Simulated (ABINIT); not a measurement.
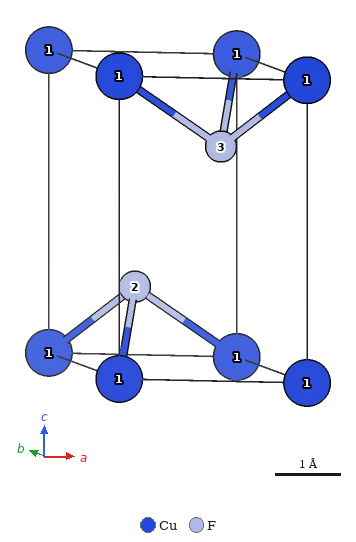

**Figure 1.** The input geometry (ball-and-stick view of the cell of the calculation, seen slightly off an axis; atoms are numbered from 1 in the order of the input). An atom can appear more than once, as a periodic image.

Positron calculation of CuF2 (part 1 of 2)

CuF2 (3 atoms in the cell), computed with Kohn-Sham DFT of a periodic cell, LDA, JTH PAW LDA v2.0, no spin polarisation (ABINIT 10.8.3).

The structure was built on a prototype by a generator; it need not be a known phase.

Input file:
```
ndtset 2

pp_dirpath "./"
pseudos "Cu.LDA_PW-JTH.xml, F.LDA_PW-JTH.xml"

structure "poscar:POSCAR"
natom 3

ecut 22.0
pawecutdg 44.0

ixc 7

nstep 80

iomode 3
prteig 0
prtebands 0
prtwf 0

kptopt1 1
ngkpt1 7 7 4
nshiftk1 1
shiftk1 0.0 0.0 0.0
nband1 21
occopt1 3
tsmear1 0.00183747
tolvrs1 1.0e-10
prtden1 1

positron2 1
ixcpositron2 3
getden2 1
kptopt2 0
nkpt2 1
kpt2 0.0 0.0 0.0
nband2 1
occopt2 2
occ2 1.0
posocc2 1.0
toldfe2 1.0e-7
nline2 10
nnsclo2 2
optforces2 0
optstress2 0
prtden2 0
```

File POSCAR:
```
CuF2
1.0
    2.9366921300      0.0000000000      0.0000000000
   -1.4683460700      2.5432499900      0.0000000000
    0.0000000000      0.0000000000      4.7374939100
Cu F
1 2
Direct
    0.0000000000      0.0000000000      0.0000000000  Cu
    0.3333333333      0.6666666667      0.2520000000  F
    0.6666666667      0.3333333333      0.7480000000  F
```

Hardware: 1 thread of Arm Neoverse V1, 112 GiB of memory available, shared host.

Run as:
```bash
abinit run.abi > log 2>&1
```

The program's output:
```
.Version 10.8.3 of ABINIT
 DATASET    1 : space group P-3 m 1 (#164); Bravais hP (primitive hexag.)
================================================================================
 Values of the parameters that define the memory need for DATASET  1.
     intxc =       0    ionmov =       0      iscf =      17    lmnmax =      18
     lnmax =       6     mgfft =      40  mpssoang =       3    mqgrid =    3001
     natom =       3  nloc_mem =       2    nspden =       1   nspinor =       1
    nsppol =       1      nsym =      12    n1xccc =       1    ntypat =       2
    occopt =       3   xclevel =       1
       mpw =        1189          nfft =       23040          nkpt =          28
 PAW method is used; the additional fine FFT grid is defined by:
   mgfftf=        54    nfftf =     69984
================================================================================
================================================================================

 DATASET    2 : space group P-3 m 1 (#164); Bravais hP (primitive hexag.)
================================================================================
 Values of the parameters that define the memory need for DATASET  2.
     intxc =       0    ionmov =       0      iscf =      17    lmnmax =      18
     lnmax =       6     mgfft =      40  mpssoang =       3    mqgrid =    3001
     natom =       3  nloc_mem =       2    nspden =       1   nspinor =       1
    nsppol =       1      nsym =      12    n1xccc =       1    ntypat =       2
    occopt =       2   xclevel =       1
       mpw =         583          nfft =       23040          nkpt =           1
 PAW method is used; the additional fine FFT grid is defined by:
   mgfftf=        54    nfftf =     69984
================================================================================
================================================================================

--------------------------------------------------------------------------------
------------- Echo of variables that govern the present computation ------------
--------------------------------------------------------------------------------
 -outvars: echo values of preprocessed input variables --------
            acell      1.0000000000E+00  1.0000000000E+00  1.0000000000E+00 Bohr
              amu      6.35460000E+01  1.89984032E+01
             ecut      2.20000000E+01 Hartree
           getden1          0
           getden2          1
              ixc           7
      ixcpositron1          1
      ixcpositron2          3
           jdtset        1    2
           kptopt1          1
           kptopt2          0
         kptrlatt        7    0    0      0    7    0      0    0    4
          kptrlen1     3.58102641E+01
          kptrlen2     3.00000000E+01
            natom           3
            nband1         21
            nband2          1
           ndtset           2
            ngfft          24      24      40
          ngfftdg          36      36      54
             nkpt1         28
             nkpt2          1
            nline1          4
            nline2         10
           nnsclo1          0
           nnsclo2          2
            nstep          80
             nsym          12
           ntypat           2
           occopt1          3
           occopt2          2
        optforces1          2
        optforces2          0
        optstress1          1
        optstress2          0
        pawecutdg      4.40000000E+01 Hartree
         positron1          0
         positron2          1
           prtden1          1
           prtden2          0
        prtebands           0
           prteig           0
            prtwf           0
            rprim      5.5495438418E+00  0.0000000000E+00  0.0000000000E+00
                      -2.7747719304E+00  4.8060459508E+00  0.0000000000E+00
                       0.0000000000E+00  0.0000000000E+00  8.9525660131E+00
           shiftk1     0.00000000E+00  0.00000000E+00  0.00000000E+00
           shiftk2     5.00000000E-01  5.00000000E-01  5.00000000E-01
          spgroup         164
           toldfe1     0.00000000E+00 Hartree
           toldfe2     1.00000000E-07 Hartree
           tolvrs1     1.00000000E-10
           tolvrs2     0.00000000E+00
           tsmear1     1.83747000E-03 Hartree
           tsmear2     1.00000000E-02 Hartree
            typat      1  2  2
           useylm           1
           xangst      0.0000000000E+00  0.0000000000E+00  0.0000000000E+00
                      -3.3333337494E-09  1.6954999933E+00  1.1938484653E+00
                       1.4683460633E+00  8.4774999667E-01  3.5436454447E+00
            xcart      0.0000000000E+00  0.0000000000E+00  0.0000000000E+00
                      -6.2990878726E-09  3.2040306339E+00  2.2560466353E+00
                       2.7747719178E+00  1.6020153169E+00  6.6965193778E+00
             xred      0.0000000000E+00  0.0000000000E+00  0.0000000000E+00
                       3.3333333333E-01  6.6666666667E-01  2.5200000000E-01
                       6.6666666667E-01  3.3333333333E-01  7.4800000000E-01
            znucl       29.00000    9.00000

================================================================================

 chkinp: Checking input parameters for consistency, jdtset=   1.

 chkinp: Checking input parameters for consistency, jdtset=   2.

================================================================================
== DATASET  1 ==================================================================

--- !DatasetInfo
iteration_state: {dtset: 1, }
dimensions: {natom: 3, nkpt: 28, mband: 21, nsppol: 1, nspinor: 1, nspden: 1, mpw: 1189, }
cutoff_energies: {ecut:  22.0, pawecutdg:  44.0, }
electrons: {nelect:   3.30000000E+01, charge:   0.00000000E+00, occopt:   3.00000000E+00, tsmear:   1.83747000E-03, }
meta: {optdriver: 0, ionmov: 0, optcell: 0, iscf: 17, paral_kgb: 0, }
...

 Exchange-correlation functional for the present dataset will be:
  LDA: Perdew-Wang 92 LSD fit to Ceperley-Alder data - ixc=7
  J.P.Perdew and Y.Wang, PRB 45, 13244 (1992)

 Real(R)+Recip(G) space primitive vectors, cartesian coordinates (Bohr,Bohr^-1):
 R(1)=  5.5495438  0.0000000  0.0000000  G(1)=  0.1801950  0.1040356  0.0000000
 R(2)= -2.7747719  4.8060460  0.0000000  G(2)=  0.0000000  0.2080713  0.0000000
 R(3)=  0.0000000  0.0000000  8.9525660  G(3)=  0.0000000  0.0000000  0.1116998
 Unit cell volume ucvol=  2.3877714E+02 bohr^3
 Angles (23,13,12)=  9.00000000E+01  9.00000000E+01  1.20000000E+02 degrees

 Coarse grid specifications (used for wave-functions):

 getcut: wavevector=  0.0000  0.0000  0.0000  ngfft=  24  24  40
         ecut(hartree)=     22.000   => boxcut(ratio)=   2.04822

 Fine grid specifications (used for densities):

 getcut: wavevector=  0.0000  0.0000  0.0000  ngfft=  36  36  54
         ecut(hartree)=     44.000   => boxcut(ratio)=   2.02002

--- Pseudopotential description ------------------------------------------------
- pspini: atom type   1  psp file is ./Cu.LDA_PW-JTH.xml
 Pseudopotential format is: paw10
 basis_size (lnmax)=  6 (lmn_size= 18), orbitals=   0   0   1   1   2   2
 Spheres core radius: rc_sph= 2.00090475
 Shapefunction is SIN type: shapef(r)=[sin(pi*r/rshp)/(pi*r/rshp)]**2
 Radius for shape functions =  1.80603571
 Compensation charge density is not taken into account in XC energy/potential

- pspini: atom type   2  psp file is ./F.LDA_PW-JTH.xml
 Pseudopotential format is: paw10
 basis_size (lnmax)=  4 (lmn_size=  8), orbitals=   0   0   1   1
 Spheres core radius: rc_sph= 1.40288605
 Shapefunction is SIN type: shapef(r)=[sin(pi*r/rshp)/(pi*r/rshp)]**2
 Radius for shape functions =  1.20455331
 Compensation charge density is not taken into account in XC energy/potential

   1.57170386E+03                                ecore*ucvol(ha*bohr**3)
--------------------------------------------------------------------------------

================================================================================

--- !BeginCycle
iteration_state: {dtset: 1, }
solver: {iscf: 17, nstep: 80, nline: 4, wfoptalg: 10, }
tolerances: {tolvrs: 1.00E-10, }
...

     iter   Etot(hartree)      deltaE(h)  residm     nres2
 ETOT  1  -241.66199198204    -2.417E+02 3.674E+01 1.176E+01
 ETOT  2  -246.98764496278    -5.326E+00 1.810E-01 7.030E+01
 ETOT  3  -246.84936205258     1.383E-01 6.364E-02 2.354E+01
 ETOT  4  -246.82894585746     2.042E-02 1.967E-02 8.664E+00
 ETOT  5  -246.80266717625     2.628E-02 7.861E-03 1.120E+00
 ETOT  6  -246.80205567204     6.115E-04 8.298E-03 6.604E-01
 ETOT  7  -246.80069680593     1.359E-03 9.967E-04 1.004E-01
 ETOT  8  -246.80066742427     2.938E-05 1.377E-02 1.100E-02
 ETOT  9  -246.80066098508     6.439E-06 1.584E-03 4.489E-03
 ETOT 10  -246.80065241504     8.570E-06 1.410E-04 1.017E-04
 ETOT 11  -246.80065330316    -8.881E-07 5.856E-05 8.022E-05
 ETOT 12  -246.80065319907     1.041E-07 4.734E-05 1.519E-05
 ETOT 13  -246.80065316872     3.035E-08 2.103E-05 1.162E-06
 ETOT 14  -246.80065316799     7.311E-10 1.690E-05 1.175E-07
 ETOT 15  -246.80065316793     6.659E-11 7.458E-06 7.598E-08
 ETOT 16  -246.80065316782     1.112E-10 6.002E-06 6.917E-09
 ETOT 17  -246.80065316781     9.095E-13 2.600E-06 3.017E-09
 ETOT 18  -246.80065316782    -1.052E-12 2.134E-06 7.205E-10
 ETOT 19  -246.80065316781     2.700E-12 9.194E-07 9.090E-11

 At SCF step   19       nres2   =  9.09E-11 < tolvrs=  1.00E-10 =>converged.

 Cartesian components of stress tensor (hartree/bohr^3)
  sigma(1 1)=  2.02714609E-04  sigma(3 2)=  0.00000000E+00
  sigma(2 2)=  2.02714558E-04  sigma(3 1)=  0.00000000E+00
  sigma(3 3)=  6.01794073E-04  sigma(2 1)=  5.45944113E-11

--- !ResultsGS
iteration_state: {dtset: 1, }
comment   : Summary of ground state results
lattice_vectors:
- [  5.5495438,   0.0000000,   0.0000000, ]
- [ -2.7747719,   4.8060460,   0.0000000, ]
- [  0.0000000,   0.0000000,   8.9525660, ]
lattice_lengths: [   5.54954,    5.54954,    8.95257, ]
lattice_angles: [ 90.000,  90.000, 120.000, ] # degrees, (23, 13, 12)
lattice_volume:   2.3877714E+02
convergence: {deltae:  2.700E-12, res2:  9.090E-11, residm:  9.194E-07, diffor: null, }
etotal    :  -2.46800653E+02
entropy   :   0.00000000E+00
fermie    :   1.46195368E-02
cartesian_stress_tensor: # hartree/bohr^3
- [  2.02714609E-04,   5.45944113E-11,   0.00000000E+00, ]
- [  5.45944113E-11,   2.02714558E-04,   0.00000000E+00, ]
- [  0.00000000E+00,   0.00000000E+00,   6.01794073E-04, ]
pressure_GPa:  -9.8778E+00
xred      :
- [  0.0000E+00,   0.0000E+00,   0.0000E+00, Cu]
- [  3.3333E-01,   6.6667E-01,   2.5200E-01,  F]
- [  6.6667E-01,   3.3333E-01,   7.4800E-01,  F]
cartesian_forces: # hartree/bohr
- [  2.07019170E-27,   3.46615464E-26,  -0.00000000E+00, ]
- [ -1.96668212E-26,   7.76896725E-27,  -2.81402888E-02, ]
- [  1.75966295E-26,  -4.24305136E-26,   2.81402888E-02, ]
force_length_stats: {min:   3.47233133E-26, max:   2.81402888E-02, mean:   1.87601925E-02, }
...

 Integrated electronic density in atomic spheres:
 ------------------------------------------------
 Atom  Sphere_radius  Integrated_density
    1        2.00090         17.16600117
    2        1.40289          5.58506380
    3        1.40289          5.58506380

================================================================================

 ----iterations are completed or convergence reached----

 Mean square residual over all n,k,spin=   31.149E-10; max=  91.937E-08
 reduced coordinates (array xred) for    3 atoms
       0.000000000000      0.000000000000      0.000000000000
       0.333333333333      0.666666666667      0.252000000000
       0.666666666667      0.333333333333      0.748000000000
 rms dE/dt=  1.1876E-01; max dE/dt=  2.5193E-01; dE/dt below (all hartree)
    1       0.000000000000      0.000000000000      0.000000000000
    2       0.000000000000      0.000000000000      0.251927792955
    3      -0.000000000000      0.000000000000     -0.251927792955

 cartesian coordinates (angstrom) at end:
    1      0.00000000000000     0.00000000000000     0.00000000000000
    2     -0.00000000333333     1.69549999333333     1.19384846532000
    3      1.46834606333333     0.84774999666667     3.54364544468000

 cartesian forces (hartree/bohr) at end:
    1      0.00000000000000     0.00000000000000    -0.00000000000000
    2     -0.00000000000000     0.00000000000000    -0.02814028878286
    3      0.00000000000000    -0.00000000000000     0.02814028878286
 frms,max,avg= 1.3265459E-02 2.8140289E-02   0.000E+00  0.000E+00  0.000E+00 h/b
```

Run time: the ABINIT run behind this (3 atoms in its input) took 33 s (wall time) on one thread of Arm Neoverse V1. The machine was shared with other jobs, which can slow a run.
